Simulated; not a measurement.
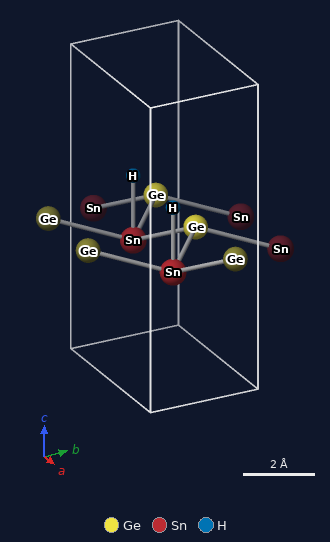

Figure 1. The starting structure (ball-and-stick view of the 2 × 1 repeat of the cell, with the vacuum cut short, seen slightly off an axis; neighbours outside the cell are drawn fainter). An atom can appear more than once, as a periodic image.

**Run report: SnGeH, geometry relaxation (part 1 of 3)**

SnGeH (slab, 3 atoms in the cell), computed with DFT PBE+D3(BJ), scalar-relativistic, plane waves, PAW, PAW set soft_1, spin-polarised.

The input holds or restrains some coordinates. Forces given for the steps count only the free coordinates.

Input
```yaml
crystal:
  lattice:
    - [4.3384064002, 0.0, 0.0]
    - [-2.1692032001, 3.7571701546, 0.0]
    - [0.0, 0.0, 16.2770937328]
  atoms:
    - { symbol: Ge, position: [0.3333333333, 0.6666666667, 0.2934856683] }
    - { symbol: Sn, position: [0.6666666667, 0.3333333333, 0.2457441154] }
    - { symbol: H, position: [0.6666666667, 1.3333333333, 0.3613946428], spin: 1.0 }
basis:
  ecutwfc: 420
kpoints:
  mp_grid: { grid: [6, 6, 1] }
hamiltonian:
  xc: pbe
  pseudopotentials: { kind: paw, paw: { folder: soft_1 } }
  dispersion: d3bj
scf:
  occupations: { method: gaussian, width: 0.05 }
output:
  forces: true
  eigenvalues: true
  populations: true
  write_density: true
  write_potential: true
  elf: true
  volumetric_format: npy
magnetization:
  spin_polarized: true
relax:
  adjacent_minimum: "off"
  f_tol: 0.025
  max_steps: 16
  constraints: [{ sites: [0, 1] }, { sites: [2], fix: xy }]
efield:
  axis: 3
  dipole_correction: true
  ramp_width: 0.04
```

Launch command:
```bash
dft run input.yaml --threads 1 --pin off --max-ram 3072MiB --backend cpu --events-out ev --progress --plain --runs-dir out
```

What the program printed
```
Engine: dft, aarch64-unknown-linux-gnu
Pseudopotentials: kind: paw
Pseudopotential: Ge, paw, valence charge 14, recommended cutoff 420 eV (normal), [file]
Pseudopotential: Sn, paw, valence charge 14, recommended cutoff 420 eV (normal), [file]
Pseudopotential: H, paw, valence charge 1, recommended cutoff 420 eV (normal), [file]
Functional definition: PBE
  parameter kappa = 0.804
  parameter beta = 0.06672455060314922
  exchange = pbe_x(kappa = kappa, mu = beta*pi^2/3)
  correlation = pbe_c(beta = beta)
Crystal: 3 atoms, lattice volume = 265.319 Å³
Basis set: ecut = 420 eV, 5185 PW (Γ), exchange–correlation on 60×60×240 points (8 copies of the dense FFT grid, shifted against one another)
Bands: 19, of which v1, the nominal top of the filled ones, is band 15 counted from 1 (14 counted from 0)
Symmetry: 6 space group operations
k-points: 7 of 36 (time reversal used)
Non-local potential: Ge, projectors of the file, l = 0: 2, l = 1: 2, l = 2: 3, l = 3: 1
Non-local potential: Sn, projectors of the file, l = 0: 2, l = 1: 2, l = 2: 2, l = 3: 1
Non-local potential: H, projectors of the file, l = 0: 2, l = 1: 1
PAW form: soft (Blöchl's): semilocal exchange-correlation on the pseudo side does not see the compensation charge
PAW one-centre angular grid: Ge, 590 points (default); XC on 64 Gauss nodes
PAW one-centre angular grid: Sn, 590 points (default); XC on 64 Gauss nodes
PAW one-centre angular grid: H, 110 points (default); XC on 64 Gauss nodes
Initial density: superposition of atomic densities (neutral atoms: chi_scale 0, normalization atom)
Starting moments: Σ|m| = 1 μB on 1 of 3 sites
Initial wavefunctions: pseudopotential atomic-orbital guess
Functional: x = pbe(κ = 0.804, μ = 0.2195149727645171), c = pbe(β = 0.06672455060314922)
iter 1 solved again at ethr=2.71e-3 eV; its pass at ethr=3.10e-3 eV (dr2=7.85e-1 eV) is discarded
SCF iter   1: F=—  HF=-10332.857479 eV  |F-HF|=—  |Δ(HF+E_count)|=         —  Δρ=1.10e-2 (↑7.13e-3 ↓1.10e-2)  dr2=8.05e-1  dr2_m=9.61e-2  M=0.667 μB ∫|m|=0.761 μB  β_m=0.30  ethr=2.71e-3  p=0.000 e·Å  D=2.86e-6 V/Å  ΔV_dip=-0.00 eV  dr2_dipole=3.15e-2  V_vac-E_F(+/−)=5.55/5.55 eV  ⟨swp⟩=1.0  Hψ=1942  notcnv=0
efield: sawtooth ramp at fractional position 0.7836 (placed from the atoms, in the widest stretch of the axis that holds none; the zero of the levels goes with the place), width 0.0400; the density the first Hamiltonian is built on has a dipole p = 0.000 e·Å; the dipole correction subtracts the counter field D = 2.86e-6 V/Å, which shifts the + side's vacuum level by -0.00 eV against the − side's; the planar-averaged density in the ramp window peaks in size at 1.9e-6 e/Å³
preconditioner: auto → Resta (q_TF=auto, 1.887 Å⁻¹)  ε∞=1.7  [insulator: Δε(μ)=0.203 eV  Ē_g=8.190 eV  σ=0.050 eV  W_gap=1.00  n_scr=38 (ndim 8)  ℏωp=6.8 eV  f_vac=0.670  D(μ)=0.05/eV (n_scr^D=0)  ε∞_Penn≈1.7  vacuum switching on, ρ_ref=4.9e-3 e/Å³]
spin=Collinear: Resta preconditioning applied to the charge; magnetization (m = ρ↑ − ρ↓) channel mixes plain (no charge-response kernel on spin).
SCF iter   2: F=—  HF=-10333.006477 eV  |F-HF|=—  |Δ(HF+E_count)|=   1.49e-1  Δρ=9.45e-3 (↑5.37e-3 ↓9.45e-3)  dr2=3.25e-1  dr2_m=8.43e-2  M=0.667 μB ∫|m|=0.742 μB  β_m=0.30  ethr=2.71e-3  p=-0.056 e·Å  D=-3.82e-2 V/Å  ΔV_dip=0.62 eV  dr2_dipole=2.58e-5  V_vac-E_F(+/−)=5.40/4.78 eV  ⟨swp⟩=3.0  Hψ=377  notcnv=0  κ⁻¹=1.0e0(r=1)
SCF iter   3: F=—  HF=-10333.081668 eV  |F-HF|=—  |Δ(HF+E_count)|=   7.52e-2  Δρ=6.83e-3 (↑4.48e-3 ↓6.83e-3)  dr2=9.05e-2  dr2_m=6.38e-2  M=0.667 μB ∫|m|=0.727 μB  β_m=0.30  ethr=1.12e-3  p=-0.059 e·Å  D=-4.01e-2 V/Å  ΔV_dip=0.65 eV  dr2_dipole=1.16e-4  V_vac-E_F(+/−)=5.03/4.38 eV  ⟨swp⟩=2.5  Hψ=462  notcnv=0  defer=3  κ⁻¹=1.7e-1(r=2)
SCF iter   4: F=—  HF=-10333.142143 eV  |F-HF|=—  |Δ(HF+E_count)|=   6.05e-2  Δρ=4.60e-3 (↑4.60e-3 ↓4.13e-3)  dr2=4.97e-3  dr2_m=4.54e-2  M=0.665 μB ∫|m|=0.712 μB  β_m=0.30  ethr=3.12e-4  p=-0.053 e·Å  D=-3.59e-2 V/Å  ΔV_dip=0.59 eV  dr2_dipole=2.91e-6  V_vac-E_F(+/−)=4.58/4.00 eV  ⟨swp⟩=3.0  Hψ=425  notcnv=0  defer=3  κ⁻¹=3.0e-3(r=3)
SCF iter   5: F=—  HF=-10333.184916 eV  |F-HF|=—  |Δ(HF+E_count)|=   4.28e-2  Δρ=3.74e-3 (↑3.33e-3 ↓3.74e-3)  dr2=2.37e-3  dr2_m=3.02e-2  M=0.665 μB ∫|m|=0.707 μB  β_m=0.30  ethr=1.71e-5  p=-0.052 e·Å  D=-3.53e-2 V/Å  ΔV_dip=0.57 eV  dr2_dipole=2.47e-4  V_vac-E_F(+/−)=4.53/3.96 eV  ⟨swp⟩=3.4  Hψ=552  notcnv=0  defer=3  κ⁻¹=2.5e-3(r=4)
SCF iter   6: F=—  HF=-10333.212275 eV  |F-HF|=—  |Δ(HF+E_count)|=   2.74e-2  Δρ=3.06e-3 (↑2.71e-3 ↓3.06e-3)  dr2=1.49e-3  dr2_m=2.02e-2  M=0.665 μB ∫|m|=0.701 μB  β_m=0.30  ethr=8.19e-6  p=-0.055 e·Å  D=-3.75e-2 V/Å  ΔV_dip=0.61 eV  dr2_dipole=1.19e-4  V_vac-E_F(+/−)=4.51/3.90 eV  ⟨swp⟩=2.0  Hψ=357  notcnv=0  defer=3  κ⁻¹=5.5e-5(r=5)
SCF iter   7: F=—  HF=-10333.229730 eV  |F-HF|=—  |Δ(HF+E_count)|=   1.75e-2  Δρ=2.39e-3 (↑2.39e-3 ↓2.31e-3)  dr2=6.70e-5  dr2_m=1.34e-2  M=0.664 μB ∫|m|=0.696 μB  β_m=0.30  ethr=5.14e-6  p=-0.060 e·Å  D=-4.10e-2 V/Å  ΔV_dip=0.67 eV  dr2_dipole=9.96e-8  V_vac-E_F(+/−)=4.53/3.86 eV  ⟨swp⟩=2.2  Hψ=371  notcnv=0  defer=3  κ⁻¹=1.2e-5(r=6)
SCF iter   8: F=—  HF=-10333.240804 eV  |F-HF|=—  |Δ(HF+E_count)|=   1.11e-2  Δρ=1.94e-3 (↑1.89e-3 ↓1.94e-3)  dr2=5.92e-5  dr2_m=8.89e-3  M=0.664 μB ∫|m|=0.691 μB  β_m=0.30  ethr=5.39e-8  p=-0.061 e·Å  D=-4.14e-2 V/Å  ΔV_dip=0.67 eV  dr2_dipole=7.24e-6  V_vac-E_F(+/−)=4.52/3.84 eV  ⟨swp⟩=21.5  Hψ=3384  notcnv=0  κ⁻¹=5.0e-6(r=7)
SCF iter   9: F=—  HF=-10333.248020 eV  |F-HF|=—  |Δ(HF+E_count)|=   7.22e-3  Δρ=1.60e-3 (↑1.52e-3 ↓1.60e-3)  dr2=6.33e-5  dr2_m=5.90e-3  M=0.663 μB ∫|m|=0.688 μB  β_m=1.20  ethr=2.04e-7  p=-0.062 e·Å  D=-4.21e-2 V/Å  ΔV_dip=0.68 eV  dr2_dipole=6.73e-6  V_vac-E_F(+/−)=4.52/3.84 eV  ⟨swp⟩=3.3  Hψ=588  notcnv=0
Mixer restart at iter 9: flushing history
spin-set hold released at iteration 9 (site moments contracting): the magnetisation degrees of freedom join the quasi-Newton model from the next iteration; the mixer history was flushed
SCF iter  10: F=—  HF=-10333.260339 eV  |F-HF|=—  |Δ(HF+E_count)|=   1.23e-2  Δρ=5.33e-4 (↑3.17e-4 ↓5.33e-4)  dr2=4.36e-4  dr2_m=4.22e-4  M=0.657 μB ∫|m|=0.674 μB  β_m=1.20  ethr=2.04e-7  p=-0.063 e·Å  D=-4.26e-2 V/Å  ΔV_dip=0.69 eV  dr2_dipole=2.90e-5  V_vac-E_F(+/−)=4.52/3.82 eV  ⟨swp⟩=4.2  Hψ=607  notcnv=0  κ⁻¹=1.0e0(r=1)
density mixer auto → broyden: gapped, with many states about μ (density of states about μ 0.89 of a free-electron gas's, 38 screened modes)
SCF iter  11: F=—  HF=-10333.261501 eV  |F-HF|=—  |Δ(HF+E_count)|=   1.16e-3  Δρ=1.20e-4 (↑1.01e-4 ↓1.20e-4)  dr2=1.20e-4  dr2_m=1.57e-5  M=0.649 μB ∫|m|=0.663 μB  β_m=1.20  ethr=2.04e-7  p=-0.065 e·Å  D=-4.41e-2 V/Å  ΔV_dip=0.72 eV  dr2_dipole=8.01e-7  V_vac-E_F(+/−)=4.53/3.81 eV  ⟨swp⟩=3.0  Hψ=518  notcnv=0  κ⁻¹=1.1e-1(r=2)
SCF iter  12: F=—  HF=-10333.261870 eV  |F-HF|=—  |Δ(HF+E_count)|=   3.69e-4  Δρ=5.08e-5 (↑4.96e-5 ↓5.08e-5)  dr2=2.68e-5  dr2_m=1.62e-6  M=0.644 μB ∫|m|=0.656 μB  β_m=1.20  ethr=2.04e-7  p=-0.064 e·Å  D=-4.39e-2 V/Å  ΔV_dip=0.71 eV  dr2_dipole=8.20e-7  V_vac-E_F(+/−)=4.53/3.81 eV  ⟨swp⟩=2.0  Hψ=331  notcnv=0  κ⁻¹=1.6e-2(r=3)
SCF iter  13: F=—  HF=-10333.262097 eV  |F-HF|=—  |Δ(HF+E_count)|=   2.27e-4  Δρ=2.88e-5 (↑2.88e-5 ↓2.77e-5)  dr2=5.49e-6  dr2_m=5.09e-8  M=0.640 μB ∫|m|=0.652 μB  β_m=1.20  ethr=5.39e-8  p=-0.065 e·Å  D=-4.42e-2 V/Å  ΔV_dip=0.72 eV  dr2_dipole=6.97e-8  V_vac-E_F(+/−)=4.53/3.81 eV  ⟨swp⟩=15.5  Hψ=2396  notcnv=0  κ⁻¹=4.1e-4(r=4)
SCF iter  14: F=—  HF=-10333.262186 eV  |F-HF|=—  |Δ(HF+E_count)|=   8.94e-5  Δρ=1.30e-5 (↑1.30e-5 ↓1.06e-5)  dr2=9.30e-7  dr2_m=2.47e-8  M=0.639 μB ∫|m|=0.651 μB  β_m=1.20  ethr=1.89e-8  p=-0.065 e·Å  D=-4.43e-2 V/Å  ΔV_dip=0.72 eV  dr2_dipole=6.64e-11  V_vac-E_F(+/−)=4.53/3.81 eV  ⟨swp⟩=13.1  Hψ=2197  notcnv=0  κ⁻¹=1.1e-4(r=5)
SCF iter  15: F=-10333.262194 eV  HF=-10333.262194 eV  |F-HF|=1.98e-7  |Δ(HF+E_count)|=   7.95e-6  Δρ=2.51e-6 (↑2.51e-6 ↓2.32e-6)  dr2=7.82e-8  dr2_m=1.58e-9  M=0.638 μB ∫|m|=0.650 μB  ethr=3.21e-9  p=-0.065 e·Å  D=-4.44e-2 V/Å  ΔV_dip=0.72 eV  dr2_dipole=7.00e-10  V_vac-E_F(+/−)=4.53/3.81 eV  ⟨swp⟩=12.3  Hψ=1997  notcnv=0
SCF 1 converged in 15 iterations: F = -10333.262194 eV  dr2 = 7.82e-8
  greatest PAW one-centre occupation: 0.998 electrons in one spin orbital (limit 2), on the Ge atom at site 0 (counted from 0), in its partial waves of l = 2
relax step   1: F+E_penalty+E_count = -10333.26219405 eV  Δ(F+E_penalty+E_count) = +0.000e0 eV  max|allowed force component| = 2.239e-1 eV/Å  Δτ_max = 0.0000 Å  (15 SCF iters, dr2 threshold 1.56e-5 eV, accepted)
Initial density: handed on by an earlier stage of this run
Starting moments: Σ|m| = 1 μB on 1 of 3 sites; this step starts from the density that it was given
Initial wavefunctions: those handed on with the density
iter 1 solved again at ethr=1.76e-5 eV; its pass at ethr=3.10e-3 eV (dr2=5.11e-3 eV) is discarded
SCF iter   1: F=—  HF=-10333.252525 eV  |F-HF|=—  |Δ(HF+E_count)|=         —  Δρ=1.89e-3 (↑8.59e-4 ↓1.89e-3)  dr2=5.55e-3  dr2_m=4.03e-3  M=0.636 μB ∫|m|=0.646 μB  β_m=1.20  ethr=1.76e-5  p=-0.065 e·Å  D=-4.44e-2 V/Å  ΔV_dip=0.72 eV  dr2_dipole=4.51e-4  V_vac-E_F(+/−)=4.56/3.83 eV  ⟨swp⟩=1.9  Hψ=970  notcnv=0  defer=2
efield: sawtooth ramp at fractional position 0.7836 (handed on by an earlier solve), width 0.0400; the density the first Hamiltonian is built on has a dipole p = -0.065 e·Å; the dipole correction subtracts the counter field D = -4.44e-2 V/Å, which shifts the + side's vacuum level by +0.72 eV against the − side's; the planar-averaged density in the ramp window peaks in size at 8.9e-7 e/Å³
preconditioner: auto → Resta (q_TF=auto, 1.887 Å⁻¹)  ε∞=1.7  [insulator: Δε(μ)=0.090 eV  Ē_g=7.905 eV  σ=0.050 eV  W_gap=0.80  n_scr=38 (ndim 8)  ℏωp=6.8 eV  f_vac=0.699  D(μ)=1.83/eV (n_scr^D=4)  ε∞_Penn≈1.7  vacuum switching on, ρ_ref=4.5e-3 e/Å³]
spin=Collinear: Resta preconditioning applied to the charge; magnetization (m = ρ↑ − ρ↓) channel mixes plain (no charge-response kernel on spin).
SCF iter   2: F=—  HF=-10333.263646 eV  |F-HF|=—  |Δ(HF+E_count)|=   1.11e-2  Δρ=5.18e-4 (↑4.65e-4 ↓5.18e-4)  dr2=1.97e-3  dr2_m=2.98e-5  M=0.631 μB ∫|m|=0.642 μB  β_m=1.20  ethr=1.76e-5  p=-0.059 e·Å  D=-3.99e-2 V/Å  ΔV_dip=0.65 eV  dr2_dipole=7.05e-7  V_vac-E_F(+/−)=4.52/3.87 eV  ⟨swp⟩=2.2  Hψ=386  notcnv=0  defer=2  κ⁻¹=1.0e0(r=1)
density mixer auto → broyden: gapped, with many states about μ (density of states about μ 0.89 of a free-electron gas's, 38 screened modes)
SCF iter   3: F=—  HF=-10333.263508 eV  |F-HF|=—  |Δ(HF+E_count)|=   1.39e-4  Δρ=3.16e-4 (↑2.93e-4 ↓3.16e-4)  dr2=7.11e-4  dr2_m=2.08e-6  M=0.628 μB ∫|m|=0.639 μB  β_m=1.20  ethr=6.79e-6  p=-0.058 e·Å  D=-3.97e-2 V/Å  ΔV_dip=0.65 eV  dr2_dipole=1.08e-5  V_vac-E_F(+/−)=4.51/3.86 eV  ⟨swp⟩=1.6  Hψ=284  notcnv=0  defer=2  κ⁻¹=6.9e-2(r=2)
SCF iter   4: F=—  HF=-10333.263406 eV  |F-HF|=—  |Δ(HF+E_count)|=   1.02e-4  Δρ=1.05e-4 (↑1.05e-4 ↓8.46e-5)  dr2=6.25e-5  dr2_m=7.91e-7  M=0.625 μB ∫|m|=0.636 μB  β_m=1.20  ethr=2.45e-6  p=-0.056 e·Å  D=-3.83e-2 V/Å  ΔV_dip=0.62 eV  dr2_dipole=1.30e-7  V_vac-E_F(+/−)=4.49/3.87 eV  ⟨swp⟩=2.1  Hψ=308  notcnv=0  defer=2  κ⁻¹=8.7e-3(r=3)
SCF iter   5: F=—  HF=-10333.263407 eV  |F-HF|=—  |Δ(HF+E_count)|=   1.26e-6  Δρ=3.98e-5 (↑3.86e-5 ↓3.98e-5)  dr2=1.22e-5  dr2_m=1.04e-7  M=0.625 μB ∫|m|=0.636 μB  β_m=1.20  ethr=2.16e-7  p=-0.056 e·Å  D=-3.81e-2 V/Å  ΔV_dip=0.62 eV  dr2_dipole=4.19e-8  V_vac-E_F(+/−)=4.49/3.87 eV  ⟨swp⟩=1.6  Hψ=295  notcnv=0  defer=2  κ⁻¹=1.5e-3(r=4)
iter 6 did not close the SCF: its close was put off for a magnetic moment that had not settled (scf_convergence_deferred on its scf_iter line)
SCF iter   6: F=-10333.263408 eV  HF=-10333.263407 eV  |F-HF|=5.48e-7  |Δ(HF+E_count)|=   2.33e-7  Δρ=1.14e-5 (↑1.11e-5 ↓1.14e-5)  dr2=7.76e-7  dr2_m=4.75e-8  M=0.625 μB ∫|m|=0.636 μB  β_m=1.20  ethr=1.08e-8  p=-0.056 e·Å  D=-3.82e-2 V/Å  ΔV_dip=0.62 eV  dr2_dipole=3.06e-8  V_vac-E_F(+/−)=4.49/3.87 eV  ⟨swp⟩=14.4  Hψ=2361  notcnv=0  κ⁻¹=1.9e-4(r=5)
iter 7 did not close the SCF: its close was put off for a magnetic moment that had not settled (scf_convergence_deferred on its scf_iter line)
SCF iter   7: F=-10333.263408 eV  HF=-10333.263408 eV  |F-HF|=9.54e-8  |Δ(HF+E_count)|=   5.47e-7  Δρ=5.72e-6 (↑5.72e-6 ↓5.35e-6)  dr2=2.61e-7  dr2_m=3.26e-9  M=0.625 μB ∫|m|=0.636 μB  β_m=1.20  ethr=2.68e-9  p=-0.056 e·Å  D=-3.82e-2 V/Å  ΔV_dip=0.62 eV  dr2_dipole=1.31e-8  V_vac-E_F(+/−)=4.49/3.87 eV  ⟨swp⟩=9.0  Hψ=1842  notcnv=0  κ⁻¹=2.2e-5(r=6)
SCF iter   8: F=-10333.263408 eV  HF=-10333.263408 eV  |F-HF|=1.80e-8  |Δ(HF+E_count)|=   1.14e-7  Δρ=1.63e-6 (↑1.63e-6 ↓1.58e-6)  dr2=2.56e-8  dr2_m=5.72e-10  M=0.625 μB ∫|m|=0.636 μB  ethr=9.00e-10  p=-0.056 e·Å  D=-3.83e-2 V/Å  ΔV_dip=0.62 eV  dr2_dipole=3.38e-10  V_vac-E_F(+/−)=4.49/3.87 eV  ⟨swp⟩=7.6  Hψ=1790  notcnv=0
SCF 2 converged in 8 iterations: F = -10333.263408 eV  dr2 = 2.56e-8
relax step   2: F+E_penalty+E_count = -10333.26340785 eV  Δ(F+E_penalty+E_count) = -1.214e-3 eV  max|allowed force component| = 2.026e-1 eV/Å  Δτ_max = 0.0590 Å  (8 SCF iters, dr2 threshold 3.13e-6 eV, accepted)
```

Time and hardware: a run of the PBE+D3(BJ) relaxation behind this (3 atoms in its input) needed 82 s of wall time on one thread of Arm Neoverse N1, with a peak memory of 0.45 GiB. The host was shared with other jobs. The program was a development build.
